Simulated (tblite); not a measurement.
# Run report: C2H8O2Si2, geometry relaxation

- system: C2H8O2Si2, SMILES O[SiH](O)[SiH]1CC1
- method: GFN2-xTB geometry optimisation, gas phase (tblite 0.8.0)

It belongs to a series of runs on one base structure; here: C replaced by Si.

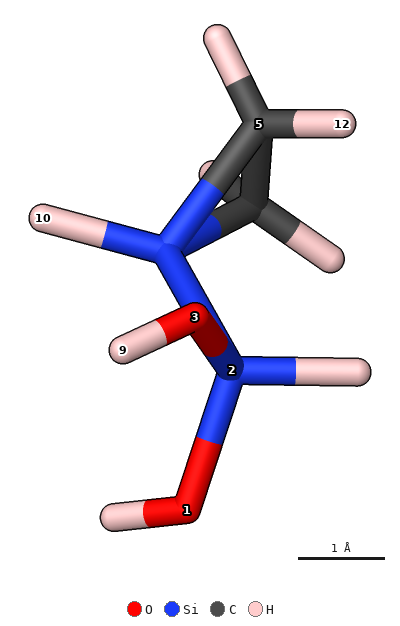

Fig. 1: The starting structure (stick view, seen at an oblique angle; atoms are numbered from 1 in the order of the input). Bond lengths as drawn: C–C 1.50 Å, C–H 1.10 to 1.12 Å, C–Si 1.85 to 1.87 Å, H–O 0.98 to 0.99 Å, H–Si 1.46 to 1.48 Å, O–Si 1.71 to 1.72 Å and Si–Si 2.21 Å.

### Input file
```
{"job": {"kind": "relax", "xc": "GFN2-xTB", "basis": "xTB"}, "charge": 0, "multiplicity": 1}
O      2.551000    -1.426900    -0.005800
Si     1.511100    -0.168200    -0.535000
O      2.297800     1.347400    -0.472500
Si    -0.361300     0.016700     0.623300
C     -1.756500     0.792300    -0.341900
C     -1.966900    -0.658100    -0.011200
H      2.421900    -1.686000     0.927300
H      1.140900    -0.481300    -1.910300
H      2.982300     1.407400     0.244000
H     -0.284700     0.555400     1.995100
H     -2.353400     1.577300     0.164900
H     -1.522000     1.024400    -1.415100
H     -1.874400    -1.384200    -0.844200
H     -2.786500    -0.916900     0.679200
```

The first line tells a small driver script what to run in tblite; the rest is the geometry in Å.

Run as:
```bash
OMP_NUM_THREADS=1 python <driver script> task.json out
```

### The program's output
```
step      E/eV     max force
  0    -543.09567    2.281
  1    -543.35623    1.302
  2    -543.43728    0.564
  3    -543.47603    0.849
  4    -543.51619    0.573
  5    -543.54329    0.469
  6    -543.56697    0.459
  7    -543.58747    0.562
  8    -543.60231    0.440
  9    -543.61613    0.357
 10    -543.62672    0.365
 11    -543.63445    0.257
 12    -543.64079    0.311
 13    -543.64666    0.294
 14    -543.65199    0.196
 15    -543.65603    0.159
 16    -543.65852    0.135
 17    -543.66084    0.147
 18    -543.66447    0.219
 19    -543.66983    0.271
 20    -543.67594    0.217
 21    -543.68170    0.193
 22    -543.68766    0.199
 23    -543.69689    0.302
 24    -543.70777    0.508
 25    -543.71439    0.650
 26    -543.73129    0.661
 27    -543.73559    0.315
 28    -543.74993    0.255
 29    -543.75537    0.369
 30    -543.76118    0.294
 31    -543.77081    0.160
 32    -543.77713    0.204
 33    -543.78320    0.272
 34    -543.78544    0.317
 35    -543.78936    0.118
 36    -543.79130    0.107
 37    -543.79306    0.112
 38    -543.79460    0.077
 39    -543.79545    0.064
 40    -543.79602    0.062
 41    -543.79684    0.080
 42    -543.79823    0.121
 43    -543.80020    0.129
 44    -543.80199    0.116
 45    -543.80316    0.081
 46    -543.80399    0.075
 47    -543.80499    0.097
 48    -543.80627    0.103
 49    -543.80748    0.093
 50    -543.80844    0.103
 51    -543.80946    0.091
 52    -543.81072    0.139
 53    -543.81279    0.164
 54    -543.81501    0.209
 55    -543.81800    0.090
 56    -543.81892    0.133
 57    -543.82028    0.100
 58    -543.82126    0.141
 59    -543.82233    0.293
 60    -543.82311    0.272
 61    -543.82443    0.082
 62    -543.82528    0.093
 63    -543.82727    0.173
 64    -543.82840    0.147
 65    -543.83001    0.077
 66    -543.83064    0.156
 67    -543.83121    0.073
 68    -543.83177    0.058
 69    -543.83241    0.045
 70    -543.83279    0.042
 71    -543.83310    0.042
 72    -543.83335    0.038
 73    -543.83368    0.041
 74    -543.83411    0.049
 75    -543.83463    0.045
 76    -543.83507    0.048
 77    -543.83533    0.060
 78    -543.83548    0.059
 79    -543.83561    0.058
 80    -543.83578    0.047
 81    -543.83599    0.039
 82    -543.83618    0.033
 83    -543.83626    0.033
 84    -543.83632    0.049
 85    -543.83636    0.030
 86    -543.83650    0.024
 87    -543.83661    0.039
 88    -543.83677    0.040
 89    -543.83687    0.023
 90    -543.83695    0.019
 91    -543.83701    0.020
 92    -543.83709    0.028
 93    -543.83715    0.023
 94    -543.83719    0.021
 95    -543.83722    0.020
 96    -543.83725    0.017
 97    -543.83730    0.027
 98    -543.83734    0.025
 99    -543.83736    0.013
100    -543.83737    0.009
```

### Trajectory as extended XYZ (Å, eV, eV/Å), 8 of the 101 frames kept, from step=0 to step=100
```
14
Properties=species:S:1:pos:R:3:forces:R:3 step=0 energy=-543.09567
O     2.5510   -1.4269   -0.0058   -1.2370   1.2460   0.5570
Si    1.5111   -0.1682   -0.5350    2.2620   0.0200  -0.2930
O     2.2978    1.3474   -0.4725    0.4130  -1.7530   1.1090
Si   -0.3613    0.0167    0.6233    0.2670   0.5110   1.5340
C    -1.7565    0.7923   -0.3419    0.0370   1.4580  -1.0190
C    -1.9669   -0.6581   -0.0112   -0.9730  -1.3100  -0.0390
H     2.4219   -1.6860    0.9273    0.2670   0.1160  -1.0140
H     1.1409   -0.4813   -1.9103    0.4980   0.0710  -0.1040
H     2.9823    1.4074    0.2440   -0.9960   0.0300  -1.2280
H    -0.2847    0.5554    1.9951   -0.2070  -0.1960   0.0370
H    -2.3534    1.5773    0.1649    0.1650  -0.8440  -0.6480
H    -1.5220    1.0244   -1.4151   -0.6150  -0.1170   1.0930
H    -1.8744   -1.3842   -0.8442   -0.3430   0.5950   0.5430
H    -2.7865   -0.9169    0.6792    0.4610   0.1720  -0.5280
14
Properties=species:S:1:pos:R:3:forces:R:3 step=14 energy=-543.65199
O     2.5367   -1.3516    0.0278    0.0120   0.0280   0.0720
Si    1.5497   -0.1803   -0.5390    0.0760   0.0530   0.0540
O     2.3627    1.2325   -0.5378    0.0530  -0.0060   0.0430
Si   -0.3546    0.1208    0.6816   -0.1590  -0.0160   0.1130
C    -1.7816    0.8261   -0.3296   -0.0010   0.0850  -0.0410
C    -1.9602   -0.6417    0.0200    0.0980  -0.1120   0.0960
H     2.4537   -1.7922    0.8659   -0.0570  -0.0510  -0.0230
H     1.4316   -0.4586   -1.9566   -0.0280  -0.0740  -0.1030
H     2.9979    1.4307    0.1422    0.0640   0.0720  -0.0220
H    -0.4204    0.4777    2.1189   -0.0030  -0.0680  -0.1800
H    -2.5065    1.4986    0.1002   -0.0190   0.0520   0.0210
H    -1.6090    1.0360   -1.3743   -0.0470   0.0710  -0.0690
H    -1.9143   -1.3423   -0.8033   -0.0480   0.0220   0.0140
H    -2.7863   -0.8563    0.6819    0.0600  -0.0550   0.0260
14
Properties=species:S:1:pos:R:3:forces:R:3 step=29 energy=-543.75537
O     2.6096   -1.1976    0.2972   -0.2720  -0.0880   0.2330
Si    1.6454   -0.1403   -0.5013   -0.0370   0.0350  -0.0580
O     2.4695    1.2523   -0.5720    0.0160   0.0430  -0.0450
Si   -0.3391    0.1789    0.5826    0.0160  -0.1090  -0.0280
C    -1.8554    0.8392   -0.3232   -0.0450  -0.0250  -0.0570
C    -1.9418   -0.6470    0.0054   -0.0490   0.0100   0.0240
H     2.2333   -1.9690    0.7216    0.1820   0.1540  -0.2030
H     1.5214   -0.5304   -1.9025    0.0560  -0.0500  -0.0160
H     3.1480    1.5011    0.0469    0.0210  -0.0780   0.0220
H    -0.4624    0.3832    2.0322    0.0500   0.0780   0.0690
H    -2.5667    1.4867    0.1681    0.0050  -0.0280   0.0140
H    -1.7881    1.0572   -1.3787    0.0470   0.0990  -0.0220
H    -2.0023   -1.3227   -0.8387    0.0730   0.0510   0.0670
H    -2.6722   -0.8921    0.7604   -0.0640  -0.0940  -0.0010
14
Properties=species:S:1:pos:R:3:forces:R:3 step=43 energy=-543.80020
O     2.5518   -1.1034    0.4123    0.0000  -0.0270  -0.0080
Si    1.6216   -0.1210   -0.5126    0.0220   0.0280   0.0380
O     2.4610    1.2662   -0.5756   -0.0090   0.0090   0.0580
Si   -0.3564    0.1903    0.5838   -0.0680   0.0580   0.0580
C    -1.8874    0.8395   -0.3157    0.1010   0.0730   0.0340
C    -1.9533   -0.6454    0.0099   -0.0310  -0.0610  -0.0140
H     2.2783   -1.9966    0.5919    0.0380  -0.0110   0.0070
H     1.5945   -0.6092   -1.8889   -0.0170  -0.0220  -0.0230
H     3.1777    1.4150    0.0352    0.0000  -0.0190  -0.0470
H    -0.4184    0.4480    2.0353   -0.0060   0.0090  -0.0580
H    -2.5970    1.4739    0.1938   -0.0060  -0.0280  -0.0050
H    -1.8065    1.0953   -1.3626   -0.0540  -0.0130  -0.0130
H    -1.9581   -1.3192   -0.8328    0.0340  -0.0210  -0.1130
H    -2.7086   -0.9340    0.7238   -0.0050   0.0260   0.0870
14
Properties=species:S:1:pos:R:3:forces:R:3 step=57 energy=-543.82028
O     2.5597   -1.1093    0.4492    0.0380  -0.0620  -0.0100
Si    1.6172   -0.1308   -0.4648    0.0020   0.0210  -0.0150
O     2.3921    1.2928   -0.4192    0.0120   0.0090   0.0310
Si   -0.3742    0.2524    0.5664   -0.0400  -0.0400   0.0610
C    -1.9274    0.8583   -0.3170   -0.0630  -0.0760  -0.0170
C    -1.9389   -0.6399   -0.0131   -0.0420   0.0420  -0.0010
H     2.3906   -2.0421    0.5367   -0.0380   0.0640  -0.0040
H     1.6069   -0.6545   -1.8359    0.0280   0.0140   0.0160
H     3.2956    1.3252   -0.1174    0.0350   0.0000  -0.0550
H    -0.4682    0.5269    2.0104    0.0160   0.0000  -0.0150
H    -2.6522    1.4476    0.2276    0.0390  -0.0120  -0.0550
H    -1.9039    1.1261   -1.3651    0.0080   0.0040   0.0550
H    -1.9281   -1.2942   -0.8762    0.0080   0.0380   0.0690
H    -2.6698   -0.9590    0.7164   -0.0030  -0.0020  -0.0620
14
Properties=species:S:1:pos:R:3:forces:R:3 step=71 energy=-543.83310
O     2.5712   -1.1330    0.4295   -0.0090  -0.0050   0.0120
Si    1.6247   -0.1125   -0.4345   -0.0090  -0.0250   0.0090
O     2.3966    1.3097   -0.3320   -0.0040  -0.0200   0.0170
Si   -0.3838    0.2348    0.5879    0.0040  -0.0150  -0.0100
C    -1.9233    0.8439   -0.3188   -0.0040   0.0060  -0.0020
C    -1.9528   -0.6486   -0.0066    0.0040   0.0100  -0.0050
H     2.3494   -2.0490    0.5584   -0.0220   0.0250  -0.0250
H     1.6253   -0.5882   -1.8232    0.0020   0.0020  -0.0050
H     3.3482    1.3261   -0.2628   -0.0250   0.0130  -0.0140
H    -0.4839    0.5284    2.0250    0.0000  -0.0100   0.0150
H    -2.6442    1.4458    0.2135   -0.0180   0.0120  -0.0120
H    -1.8877    1.1075   -1.3660    0.0170   0.0100  -0.0060
H    -1.9303   -1.3013   -0.8686    0.0330  -0.0140   0.0090
H    -2.7100   -0.9641    0.6963    0.0300   0.0090   0.0170
14
Properties=species:S:1:pos:R:3:forces:R:3 step=86 energy=-543.83650
O     2.5511   -1.1518    0.4252    0.0010  -0.0060   0.0060
Si    1.6162   -0.1123   -0.4266    0.0010   0.0020   0.0240
O     2.3763    1.3125   -0.2944    0.0210   0.0000  -0.0080
Si   -0.3815    0.2422    0.6077    0.0050  -0.0060  -0.0130
C    -1.9093    0.8430   -0.3248   -0.0020  -0.0050   0.0020
C    -1.9377   -0.6479   -0.0029    0.0000   0.0030   0.0040
H     2.3039   -2.0618    0.5467    0.0010  -0.0090  -0.0110
H     1.6269   -0.5674   -1.8218   -0.0110  -0.0010  -0.0130
H     3.3294    1.3522   -0.3185   -0.0190   0.0090   0.0040
H    -0.4843    0.5128    2.0488   -0.0060   0.0120   0.0040
H    -2.6462    1.4467    0.1833   -0.0030   0.0000  -0.0010
H    -1.8466    1.1005   -1.3727    0.0050  -0.0040   0.0030
H    -1.9044   -1.3131   -0.8550    0.0100   0.0040   0.0060
H    -2.6946   -0.9563    0.7029   -0.0040   0.0010  -0.0070
14
Properties=species:S:1:pos:R:3:forces:R:3 step=100 energy=-543.83737
O     2.5490   -1.1674    0.4208   -0.0030  -0.0040   0.0010
Si    1.6109   -0.1162   -0.4125    0.0010   0.0020  -0.0070
O     2.3688    1.3093   -0.2798    0.0030   0.0020   0.0040
Si   -0.3830    0.2503    0.6238   -0.0010   0.0000   0.0040
C    -1.9027    0.8414   -0.3283    0.0010   0.0010   0.0020
C    -1.9294   -0.6479    0.0010    0.0000  -0.0010   0.0020
H     2.3097   -2.0830    0.5157    0.0010   0.0080  -0.0050
H     1.6030   -0.5613   -1.8120   -0.0010   0.0010   0.0000
H     3.3195    1.3632   -0.3315    0.0040  -0.0040   0.0030
H    -0.4961    0.5456    2.0594   -0.0040  -0.0010  -0.0040
H    -2.6466    1.4438    0.1712   -0.0020  -0.0010  -0.0030
H    -1.8310    1.0962   -1.3762    0.0020  -0.0090  -0.0010
H    -1.8754   -1.3166   -0.8472   -0.0010   0.0020   0.0010
H    -2.6976   -0.9580    0.6934   -0.0010   0.0030   0.0030
```

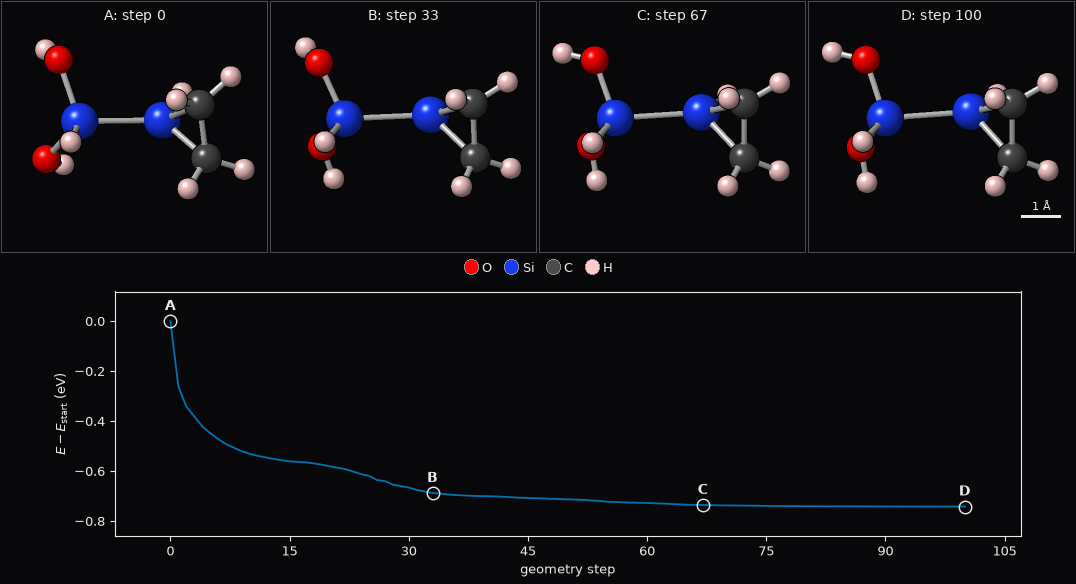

Fig. 2: Frames of the relaxation (ball-and-stick view, seen at an oblique angle) above the curves, on which the letters mark them (steps are counted from 0).

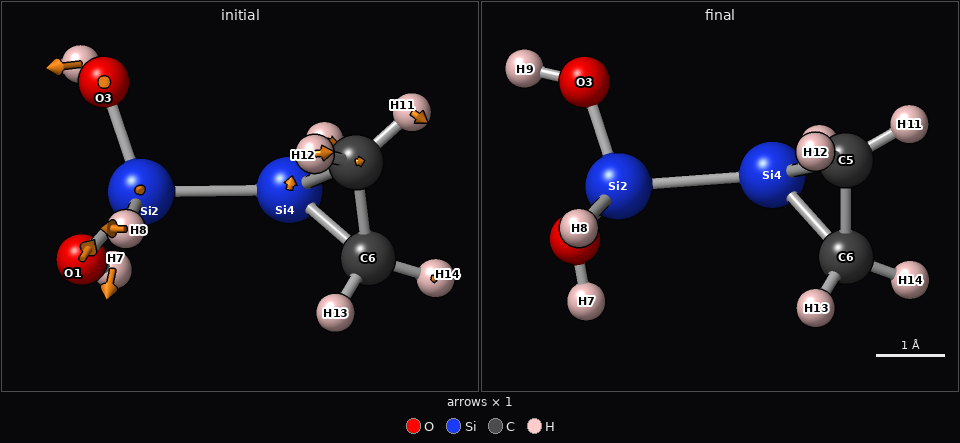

Fig. 3: Before (left) and after (right) the relaxation, at one scale (ball-and-stick view, seen at an oblique angle). The orange arrows give the displacements, at true length. After 100 geometry steps the energy has fallen by 0.742 eV. The largest force component goes from 2.3 to 0.009 eV/Å. H9 moves most after the best rigid fit: 0.66 Å. By element the largest moves are H 0.66 Å, O 0.50 Å, Si 0.23 Å, C 0.15 Å. Among the contacts that change: Si2–O3 1.709 → 1.620 Å, O1–Si2 1.716 → 1.637 Å, Si2–Si4 2.209 → 2.277 Å, C5–H12 1.123 → 1.081 Å. Among the angles that change: Si4–Si2–H8 107.3° → 118.5°, C6–Si4–H10 119.7° → 110.7°, Si2–Si4–C5 113.4° → 121.7°. (Atoms are counted from 1 in the order of the input.)

### Results in brief

| quantity | value |
| --- | --- |
| outcome | converged |
| total energy | −543.8374 eV |
| hardware | 1 CPU thread, shared host |
| wall time | 1.1 s |
| peak memory | 0.18 GiB |

Hardware used: one thread of Arm Neoverse N1. The machine was shared with other jobs.
